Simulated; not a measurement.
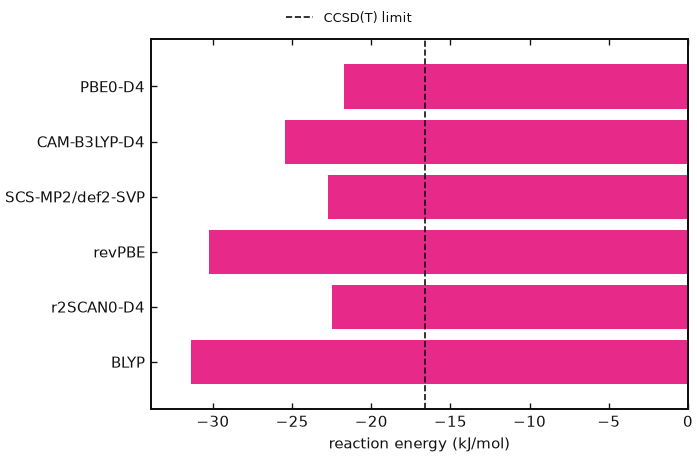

Electronic reaction energy of CH₃FGeO (C[O][Ge][F]) [singlet] + HF (F) → GeF₂ ([F][Ge][F]) [singlet] + CH₄O (CO) (SMILES in brackets) at several levels (functionals in def2-TZVPP unless a basis is named), isolated molecules at PBE0-D4 triple-zeta geometries, minima by their frequencies, no zero-point or thermal terms. The line is frozen-core CCSD(T) at the basis limit (MP2 extrapolated from triple and quadruple zeta, plus CCSD(T) less MP2 in a smaller set). No dispersion term is added to revPBE and BLYP. The distance of SCS-MP2/def2-SVP to the limit includes basis error.

Which level comes closest to the line (CCSD(T) limit), and which misses most?

Closest PBE0-D4 (−21.7 kJ/mol), against −16.6 kJ/mol; farthest BLYP (−31.4 kJ/mol).

What range do the values span, the line included?

From −31.4 kJ/mol (BLYP) to −16.6 kJ/mol (CCSD(T) limit).

Caveats: no scalar relativity up to krypton; outer-core shells are correlated without core-valence functions, which makes the correlated values less sure; one conformer of each flexible molecule.
